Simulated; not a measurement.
A series of calculations on CH9FOSi

Part 1: Relaxation

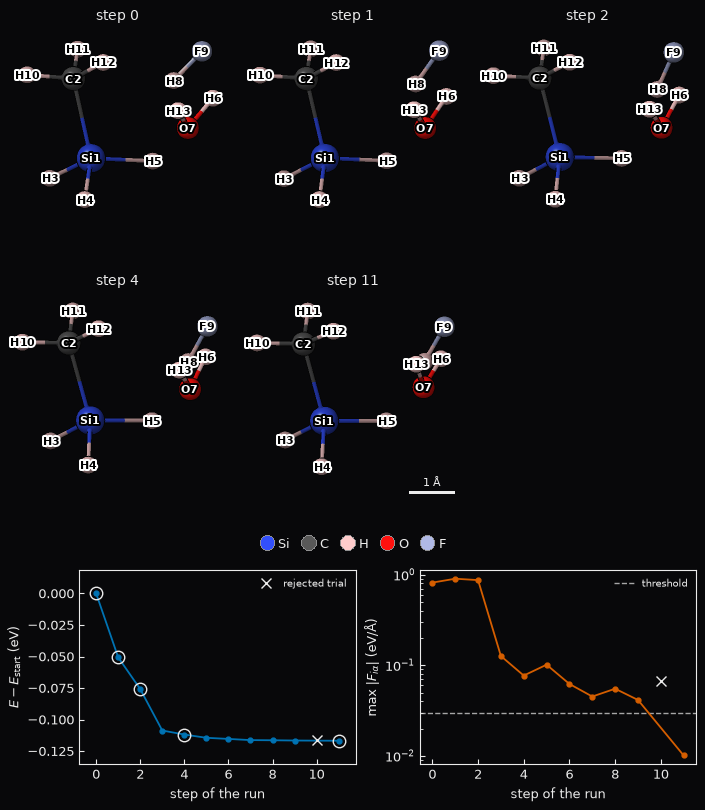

Frames of a relaxation of CH9FOSi, marked on the history of the run. The picture is a ball-and-stick view, seen at a tilt.

The run was meant to prepare an end point of a later path (reaction) calculation, from a guessed geometry; whether the relaxed structure still is that end point isn't judged here.

Method: RKS B3LYP-D4/def2-SVP. Settings: no spin polarisation; force threshold 0.03 eV/Å; at most 50 steps.

> Describe the path.

The atom that moves furthest after the best rigid fit is H8 (0.53 Å). Largest moves by element: H 0.53 Å, F 0.29 Å, O 0.16 Å, C 0.15 Å, Si 0.09 Å. Some distances before and after: H8–F9 0.917 → 0.940 Å, Si1–H5 1.500 → 1.507 Å. Bond angles that change, for instance: H4–Si1–H5 110.7° → 108.1°. Over 10 accepted moves (11 points after the start) the energy falls by 0.117 eV. Largest force component: 0.82 eV/Å at the start, 0.01 eV/Å at the end. The line search rejected the trial step at point 10 of the run, counted from 0. Cost: 32 s on 2 threads of Arm Neoverse V1, on a shared host, peak memory 0.22 GiB. From step 0 to 1: H8 moves most (0.19 Å), energy −0.051 eV. From step 1 to 2: H8 moves most (0.20 Å), energy −0.025 eV. From step 2 to 4: F9 moves most (0.22 Å), energy −0.036 eV. From step 4 to 11: H13 moves most (0.14 Å), energy −0.005 eV.

| step | E − E(0), eV | largest force component, eV/Å | note |
| --- | --- | --- | --- |
| 0 | 0.0000 | 0.8176 |  |
| 1 | -0.0506 | 0.9025 |  |
| 2 | -0.0758 | 0.8715 |  |
| 3 | -0.1086 | 0.1264 |  |
| 4 | -0.1118 | 0.0769 |  |
| 5 | -0.1144 | 0.1014 |  |
| 6 | -0.1153 | 0.0621 |  |
| 7 | -0.1162 | 0.0452 |  |
| 8 | -0.1164 | 0.0551 |  |
| 9 | -0.1166 | 0.0414 |  |
| 10 | -0.1163 | 0.0670 | rejected |
| 11 | -0.1168 | 0.0101 |  |

Part 2: Relaxation

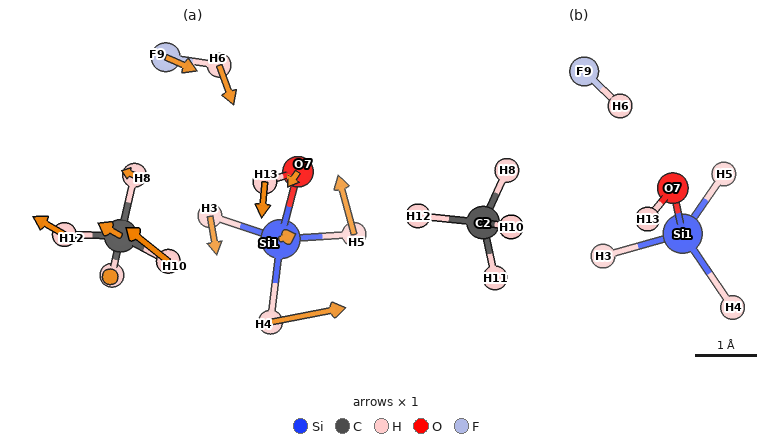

The structure of CH₉FOSi before (left) and after (right) a relaxation, at one scale. The orange arrows give the displacements, at their true length.

Style: ball-and-stick. Shown at a tilt.

The run was meant to prepare an end point of a later path (reaction) calculation, from a guessed geometry; whether the relaxed structure still is that end point isn't judged here.

Computed with RKS B3LYP-D4/def2-SVP.

The input:
```yaml
crystal:
  periodic: [false, false, false]
  atoms:
    - { symbol: Si, position_ang: [-1.519572, -0.549499, -0.449158] }
    - { symbol: C, position_ang: [1.545449, 0.298445, -0.611783] }
    - { symbol: H, position_ang: [-0.628785, -1.668893, -0.049321] }
    - { symbol: H, position_ang: [-1.277784, -0.17021, -1.868943] }
    - { symbol: H, position_ang: [-2.934202, -0.970274, -0.26746] }
    - { symbol: H, position_ang: [-0.142131, 0.04823, 2.344166] }
    - { symbol: O, position_ang: [-1.34276, 0.823585, 0.593293] }
    - { symbol: H, position_ang: [1.281997, 0.109748, 0.424122] }
    - { symbol: F, position_ang: [0.654532, -0.389944, 2.455495] }
    - { symbol: H, position_ang: [0.960071, 1.127768, -1.047448] }
    - { symbol: H, position_ang: [1.380095, -0.612466, -1.212659] }
    - { symbol: H, position_ang: [2.615227, 0.570439, -0.664455] }
    - { symbol: H, position_ang: [-0.592136, 1.382871, 0.354152] }
basis:
  gaussian: { orbitals: def2-SVP }
hamiltonian:
  xc: b3lyp
  dispersion: d4
relax:
  f_tol: 0.03
  max_steps: 50
output:
  orbitals: {}
```

Run as
```bash
dft run input.yaml --threads 2 --pin off --max-ram 3072MiB --backend cpu --events-out ev --progress --plain --runs-dir out
```

Q: Summarise the run.

A: H4 moves most after the best rigid fit: 1.44 Å. By element the largest moves are H 1.44 Å, F 0.61 Å, C 0.52 Å, Si 0.38 Å, O 0.33 Å. Near-neighbour distances that change, for instance: Si1–O7 1.733 → 1.699 Å, H6–F9 0.916 → 0.948 Å, C2–H8 1.085 → 1.098 Å, Si1–H5 1.487 → 1.481 Å. Among the angles between lasting bonds that change: Si1–O7–H13 112.9° → 116.7°, H3–Si1–H5 108.9° → 111.3°. Among other motions, groups turn about Si1–O7 by about 20°. After 17 accepted moves (18 points after the start) the energy has fallen by 0.365 eV. The largest force component goes from 0.99 to 0.017 eV/Å. The line search rejected the trial step at point 5 of the run, counted from 0. The run took 49 s on 2 threads of Arm Neoverse V1 (shared host), peak memory 0.22 GiB.

Part 3: Path

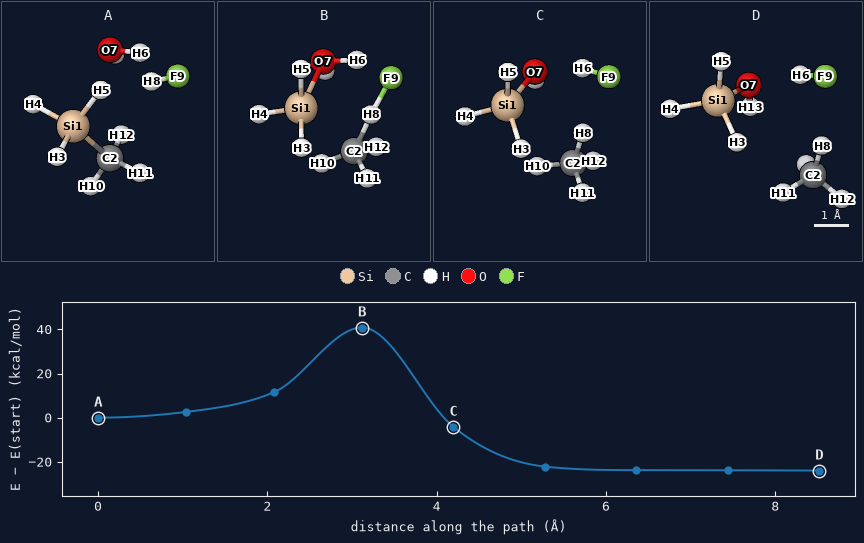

A search for the minimum-energy path of CH9FOSi by the nudged elastic band. Images are numbered from 0 (start) to 8 (end). Frames A to D are images 0, 3, 4, 8. Style: ball-and-stick. Shown from a free direction.

These are results of an electronic-structure code, RKS B3LYP-D4/def2-SVP, not measurements. Set-up: 7 movable images; climbing image; force threshold 0.03 eV/Å; iteration limit 60; starting path through a guess of the saddle point.

> Describe the mechanism and the energy profile.

The highest point, image 3, lies 40.8 kcal/mol above the start and 64.8 kcal/mol above the end; the end is at −24.0 kcal/mol relative to the start. Breaking: H6–O7 (0.97 → 1.06 at the top → 1.66 Å), H8–F9 (0.94 → 1.26 at the top → 2.32 Å), Si1–C2 (1.88 → 2.24 at the top → 4.03 Å). Forming: C2–H8 (2.93 → 1.31 at the top → 1.10 Å), H6–F9 (1.90 → 1.35 at the top → 0.95 Å), Si1–O7 (3.24 → 2.00 at the top → 1.70 Å). The band converged in 25 iterations. The largest component of the band force went from 28 to 0.017 eV/Å. The climbing image converged on the top of the path. Its vibrational analysis gives one imaginary mode (1085i cm⁻¹), as a transition state must have.

The run took 7 min on 2 threads of Arm Neoverse V1, with other jobs on the host, peak memory 0.24 GiB.
